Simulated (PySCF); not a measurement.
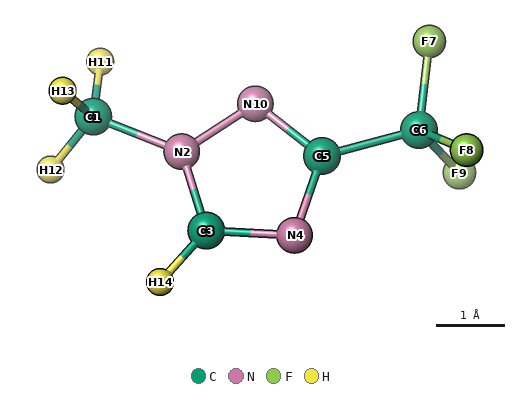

Figure 1. The input geometry (ball-and-stick view, seen at a tilt; atoms are numbered from 1 in the order of the input). Bond lengths as drawn: C–C 1.49 Å, C–F 1.34 Å, C–H 1.07 to 1.09 Å, C–N 1.31 to 1.43 Å and N–N 1.33 Å.

# Excited-state calculation, with input and output: C$_{4}$H$_{4}$F$_{3}$N$_{3}$

System: C$_{4}$H$_{4}$F$_{3}$N$_{3}$, SMILES Cn1cnc(C(F)(F)F)n1.
Method: TDDFT PBE0/def2-SVPD, vertical, gas phase, core orbitals frozen in the response (PySCF 2.14.0).

The geometry comes from this level: GFN2-xTB.

**Input**
```
{"job": {"kind": "uv", "xc": "PBE0", "basis": "def2-SVPD", "nstates": 6, "ntriplets": 2}, "charge": 0, "multiplicity": 1}
C     -2.280794     0.681780     0.223018
N     -1.012062     0.046305     0.018365
C     -0.731381    -1.225729    -0.313009
N      0.567381    -1.401708    -0.372736
C      1.056009    -0.186268    -0.060419
C      2.513871     0.121326    -0.014047
F      2.766723     1.264489     0.633254
F      3.216554    -0.837418     0.600175
F      3.038329     0.252800    -1.244500
N      0.125228     0.713633     0.179944
H     -2.128247     1.758039     0.177332
H     -2.982432     0.371659    -0.549938
H     -2.683206     0.420019     1.203369
H     -1.466652    -1.979401    -0.502974
```

The first line tells a small driver script what to run in PySCF; the rest is the geometry in Å.

Hardware: 1 CPU thread, shared host.

Run as:
```bash
OMP_NUM_THREADS=1 python <driver script> task.json out
```

**What the program printed**
```
coarse grid: 13272 points
cycle   1  E = -617.3218474159  dE =  2.025e+00  |g| = 9.000e-01  |ddm| = 5.826e+00
cycle   2  E = -617.1503834826  dE =  1.715e-01  |g| = 1.368e+00  |ddm| = 2.650e+00
cycle   3  E = -617.4727078073  dE = -3.223e-01  |g| = 9.682e-02  |ddm| = 1.668e+00
cycle   4  E = -617.4733979467  dE = -6.901e-04  |g| = 7.666e-02  |ddm| = 2.590e-01
cycle   5  E = -617.4746341739  dE = -1.236e-03  |g| = 1.852e-02  |ddm| = 1.470e-01
cycle   6  E = -617.4746999264  dE = -6.575e-05  |g| = 5.336e-03  |ddm| = 3.017e-02
cycle   7  E = -617.4747056653  dE = -5.739e-06  |g| = 1.565e-03  |ddm| = 1.140e-02
final grid: 134112 points
cycle   8  E = -617.5484754743  dE = -4.376e-05  |g| = 6.600e-03  |ddm| = 9.433e-02
cycle   9  E = -617.5484722222  dE =  3.252e-06  |g| = 8.111e-03  |ddm| = 2.384e-02
cycle  10  E = -617.5484850628  dE = -1.284e-05  |g| = 9.958e-04  |ddm| = 1.131e-02
cycle  11  E = -617.5484852496  dE = -1.867e-07  |g| = 2.791e-04  |ddm| = 1.950e-03
cycle  12  E = -617.5484852621  dE = -1.252e-08  |g| = 1.403e-04  |ddm| = 5.473e-04
cycle  13  E = -617.5484852659  dE = -3.769e-09  |g| = 2.877e-05  |ddm| = 2.615e-04
cycle  14  E = -617.5484852660  dE = -1.473e-10  |g| = 1.560e-05  |ddm| = 6.456e-05
```

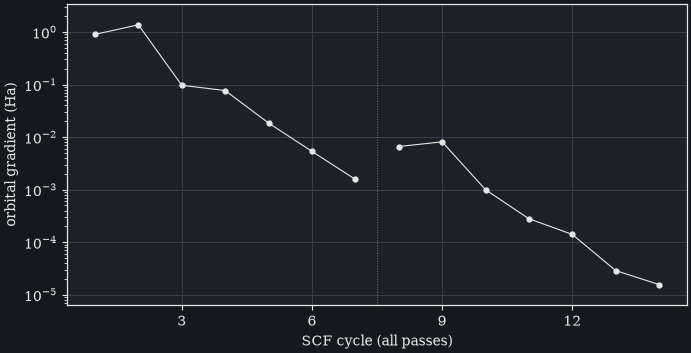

Figure 2. Convergence of the self-consistent field: orbital gradient against the SCF cycle. The dotted line marks the change from a coarse to the final integration grid. The first 7 cycles use a coarse grid, the final grid takes over at cycle 8, and the field converges after 14 cycles in all.

```
converged SCF energy = -617.5484852660

Static polarisability (au): isotropic 68.038, principal 49.236 67.440 87.436

Singlet excitations
state   eV       nm        f      main configurations
  1   6.2126    199.6   0.00331   H-1->L 0.98
  2   6.9406    178.6   0.00273   H-1->L+1 0.97
  3   7.0025    177.1   0.08813   H->L 0.64, H->L+1 0.14, H-2->L 0.14
  4   7.2866    170.2   0.03210   H-2->L 0.37, H->L+1 0.33, H->L 0.25
  5   7.5721    163.7   0.00133   H->L+2 0.97
  6   7.6972    161.1   0.00311   H-3->L 0.96

Triplet excitations (Tamm-Dancoff, eV): 4.8740 5.6900
```

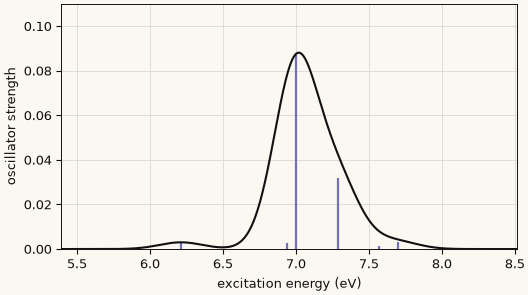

Figure 3. Computed excitations as sticks (degenerate states added up, dark ones marked on the axis), with a Gaussian envelope of 0.35 eV full width at half maximum, scaled to the tallest. Of the 6 states the lowest lies at 6.21 eV (f = 0.003); the strongest line is at 7.00 eV, or 177 nm (f = 0.088).

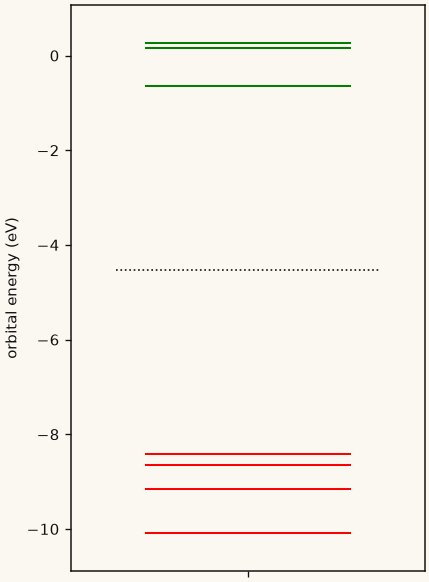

Figure 4. Orbital energies near the frontier; the dotted line parts filled from empty levels, and levels within 0.02 eV of each other stand side by side. Highest filled −8.42 eV, lowest empty −0.64 eV, 7.78 eV apart.

**Summary**

```json
{"quantity": "outcome", "value": "converged"}
{"quantity": "total energy", "value": "−617.548485 hartree"}
{"quantity": "HOMO", "value": "−8.42 eV"}
{"quantity": "LUMO", "value": "−0.64 eV"}
{"quantity": "dipole moment", "value": "6.09 D"}
{"quantity": "mean polarisability", "value": "68.04 a.u."}
{"quantity": "lowest singlet excitation", "value": "6.21 eV"}
{"quantity": "wall time", "value": "55 s"}
{"quantity": "peak memory", "value": "0.97 GiB"}
```

Hardware: one thread of Intel Xeon Platinum 8488C. The machine was shared with other jobs.
